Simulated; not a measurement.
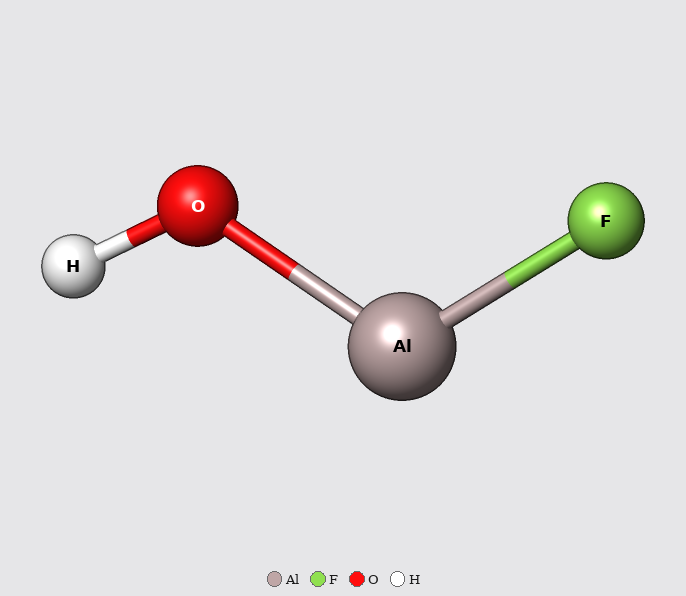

Charge 0, doublet. Harmonic vibrations computed with UKS PBE0-D4/def2-TZVP at a stationary point of the same level.

> Is this a minimum or a saddle point?

A minimum: no imaginary frequency, and the lowest mode lies at 232 cm⁻¹.

> How many vibrational modes are there, and where do they lie?

6 modes: 232, 319, 604, 756, 907, 3952 cm⁻¹.

Time and hardware: the PBE0-D4/def2-TZVP vibrational analysis behind this (4 atoms in its input) took 11 s of wall time on 4 threads of AMD EPYC 7R13. The host was shared with other jobs. The program was a development build.
